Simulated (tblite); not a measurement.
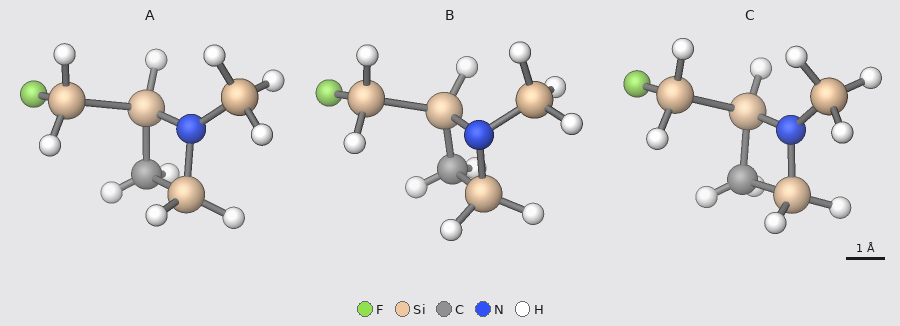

3 geometries from one relaxation of CH₁₀FNSi₄ (charge +1, multiplicity 2), in shuffled order. The picture is a ball-and-stick view, seen at a tilt.

Theory: GFN2-xTB geometry optimisation, gas phase (tblite). 

> Put them in the order of the run, from the start to the converged end.

B, A, C. They are steps 0, 29, 105, at +29.6 kcal/mol, +2.21 kcal/mol relative to the last. The largest moves after the best rigid fit, 0.96 Å, are those of H atoms. Largest moves by element: H 0.96 Å, N 0.74 Å, Si 0.45 Å, F 0.45 Å, C 0.39 Å. Among the contacts that change: Si–Si 2.898 → 3.203 Å, Si–Si 2.250 → 2.416 Å, C–Si 1.841 → 1.914 Å, F–Si 1.661 → 1.594 Å. Bond angles that change, for instance: Si–N–Si 108.6° → 132.7°, C–Si–H 115.4° → 128.5°, H–Si–H 107.8° → 120.4°. After 105 geometry steps the energy has fallen by 29.6 kcal/mol. Cost: 2 s on 1 thread of Arm Neoverse N1 (shared host).
